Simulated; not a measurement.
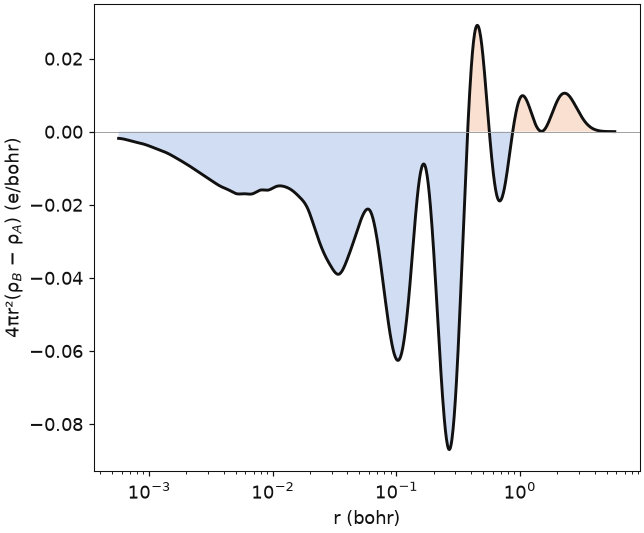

The actinium ion Ac⁴⁺ in [Xe] 4f14 5d10 6s2 6p5 (open shells shared over both j by 2j + 1) was computed by two methods: Slater X-alpha with alpha = 0.95; Slater X-alpha with alpha = 0.962. Both runs are Dirac and spherical. Computed with the in-house radial solver.

The plot shows the radial density of run B less that of run A; on the logarithmic r axis, areas aren't charges.

A is Slater X-alpha with alpha = 0.962 and B is Slater X-alpha with alpha = 0.95.

How do the two densities differ?

Answer. B holds 0.020 electrons more than A where the difference is positive (most at r = 0.45 bohr) and as many fewer where it is negative (most at r = 0.27 bohr), out of 85 electrons.

Time and hardware: two timed runs behind this took 0.26 s of wall time each, on one thread (processor not recorded).
